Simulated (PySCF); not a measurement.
**C2H8FO2Si2 (doublet): density, localisation and related maps**

```xyz
15

O    -2.9417    0.4654   -1.2322
Si   -1.8921   -0.6257   -0.6703
O    -0.6901    0.2537   -0.0121
C     0.4885   -0.2169    0.5742
Si    1.9146    0.2418   -0.6996
C     0.7268    0.4085    1.8618
F     1.7126   -0.1288    2.6223
H    -3.0667    1.2953   -0.7794
H    -2.4865   -1.4919    0.3474
H    -1.4562   -1.3593   -1.8527
H     0.4750   -1.3072    0.6832
H     1.8003    1.6797   -0.9190
H     3.1751   -0.1448   -0.0725
H     1.6575   -0.5200   -1.9200
H     0.5784    1.4583    2.0471
```

Geometry: GFN2-xTB.

These are results of UKS B3LYP, pcH-1 on C F H O Si, non-relativistic, mean-field spin-orbit, GIAO in PySCF 2.14.0, density-fitted response routines, not measurements.

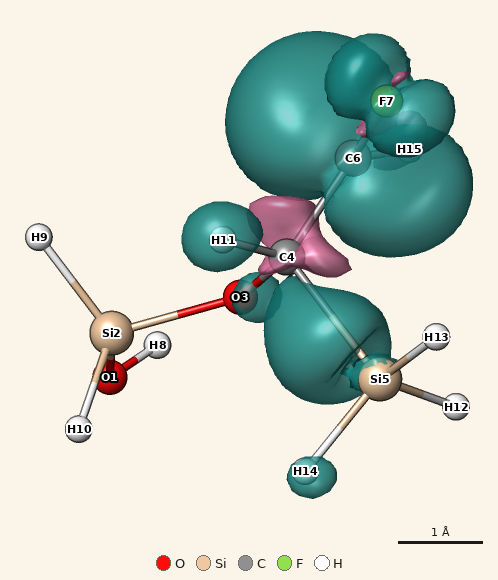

Figure 1. Isosurfaces of the spin density at +0.015 (teal) and −0.015 e/Å³ (pink), seen at an oblique angle.

Where is the unpaired spin?

The unpaired spin (1 electron) lies mostly on C6 (about 0.7), F7 (about 0.1) and Si5 (about 0.1), in electrons by Hirshfeld's partition.

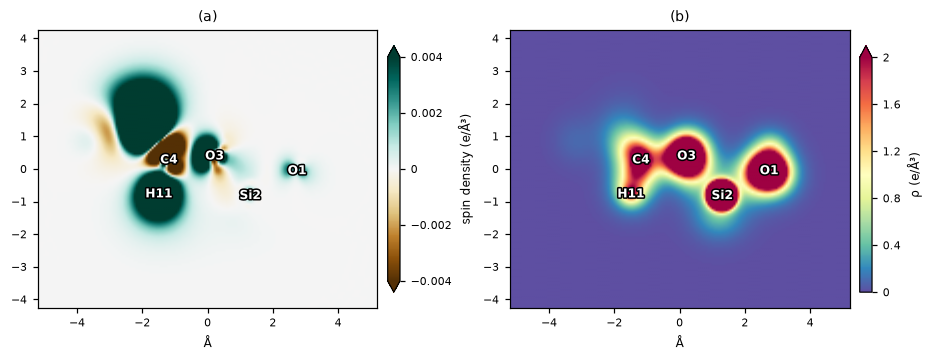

Figure 2. (a) spin density (α minus β); (b) total electron density on the plane of atoms O1, Si2 and O3.

Read the bonding off the picture.

The plane passes through O, Si, C and H nuclei. C–O (1.40 Å): ρ at the midpoint is about 2.1 e/Å³, with its minimum of 1.8 e/Å³ about 0.5 Å from C. Si–O (1.61 Å): ρ at the midpoint is about 1.2 e/Å³. C–H (1.10 Å): ρ is about 2 e/Å³ halfway.

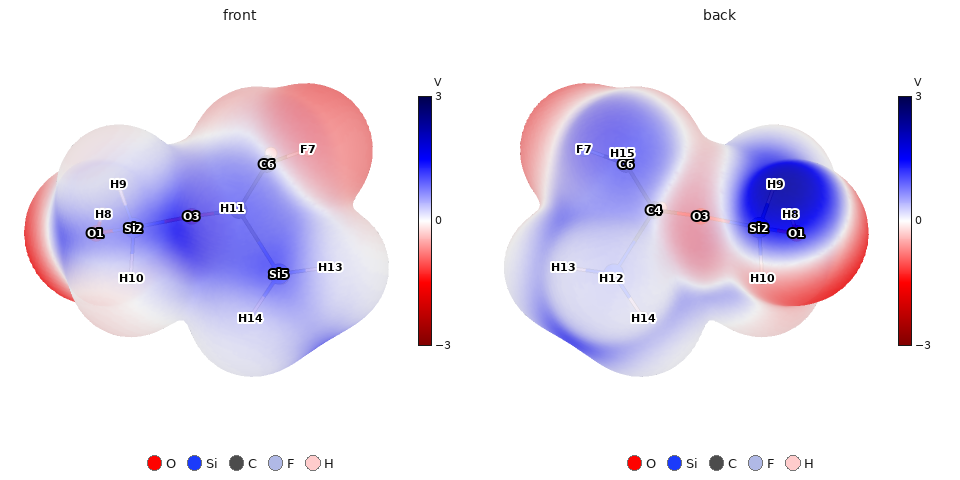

Figure 3. The molecular electrostatic potential painted on the density surface at 0.001 e/bohr³, seen from the front and from behind; the colour scale runs from red (negative) to blue (positive).

Describe the electrostatic potential map.

The most negative region (about −1.2 V) lies over O1, the most positive (about +2.1 V) over H8. O1 is a likely acceptor of a hydrogen bond.

Run time: the PySCF run behind this (15 atoms in its input) took 2.3 min on one thread of Arm Neoverse N1, with a peak memory of 1 GiB. The host was shared with other jobs, which can slow a run.
